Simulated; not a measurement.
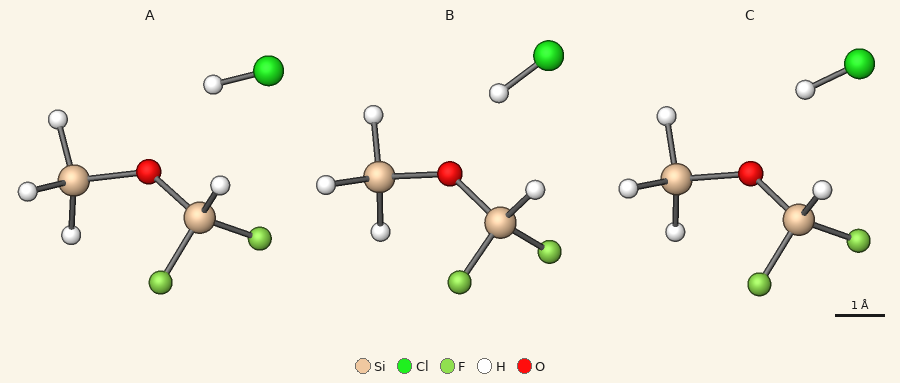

3 geometries from one relaxation of Si2H5OClF2, in shuffled order. Style: ball-and-stick. Shown at a tilt.

The run was meant to prepare an end point of a later path (reaction) calculation, from a guessed geometry; whether the relaxed structure still is that end point isn't judged here.

All numbers below come from RKS B3LYP-D4/def2-SVP. Settings: no spin polarisation; force threshold 0.03 eV/Å; at most 50 steps.

> Put them in the order of the run, from the start to the converged end.

A, C, B. They are steps 0, 3, 15, at +10.1 kJ/mol, +2.19 kJ/mol relative to the last. Over 14 accepted moves (15 points after the start) the energy falls by 10.1 kJ/mol. The largest force component goes from 1.6 to 0.028 eV/Å. The line search rejected the trial step at point 6 of the run, counted from 0. The forces were under the threshold at step 7 (counted from 0), but the run went on from there. The largest move after the best rigid fit is that of the Cl atom, 0.59 Å. By element the largest moves are Cl 0.59 Å, H 0.46 Å, F 0.38 Å, O 0.22 Å, Si 0.14 Å. Some distances before and after: O–Si 1.711 → 1.645 Å, Cl–H 1.312 → 1.300 Å, O–Si 1.683 → 1.692 Å. Among the angles between lasting bonds that change: Si–O–Si 135.4° → 139.3°. Among other motions, groups turn about O–Si by about 30°.

Limits of the set-up: the start holds two separate molecules, 2.3 Å apart at their closest, whose relative position is a soft coordinate.

Timing: the B3LYP-D4/def2-SVP relaxation behind this (11 atoms in its input) took 55 s (wall time) on 4 threads of Arm Neoverse N1, with a peak memory of 0.32 GiB. Launch command: `dft run input.yaml --threads 4 --pin off --max-ram 5120MiB --backend cpu --events-out ev --progress --plain --runs-dir out`. The host was shared, so the time is rough. The program was a development build.
